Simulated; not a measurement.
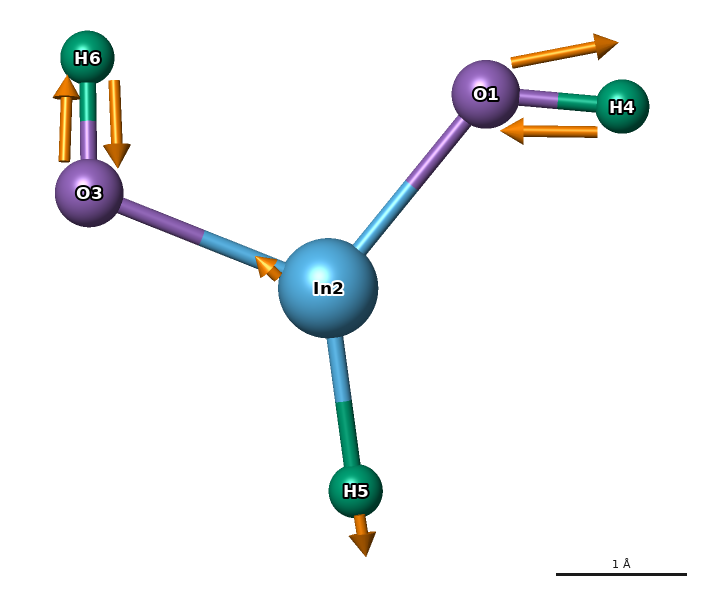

Arrows show the forces on the atoms, 0.2 Å of arrow for 1 eV/Å; forces under a tenth of the largest aren't drawn. Level of theory: r2SCAN-D4/def2-TZVPP.

**On which atom is the force largest, and how large is it?**

On O1: 4.23 eV/Å.

**Along which bond is the force strongest?**

O1–H4, now 1.058 Å: the forces pull its atoms together, so a first step downhill shortens it.

List the force components in the frame of the picture (x right, y up, z towards the viewer), in eV/Å.

```json
{"atom": "O1", "Fx": "4.16", "Fy": "0.80", "Fz": "0.00"}
{"atom": "In2", "Fx": "−0.89", "Fy": "0.82", "Fz": "0.21"}
{"atom": "O3", "Fx": "0.12", "Fy": "3.36", "Fz": "−0.57"}
{"atom": "H4", "Fx": "−3.78", "Fy": "0.05", "Fz": "0.02"}
{"atom": "H5", "Fx": "0.26", "Fy": "−1.64", "Fz": "−0.16"}
{"atom": "H6", "Fx": "0.14", "Fy": "−3.40", "Fz": "0.50"}
```

Run time: the r2SCAN-D4/def2-TZVPP run behind this (6 atoms in its input) took 4.5 s of wall time on 2 threads (processor not recorded). The program was a development build.
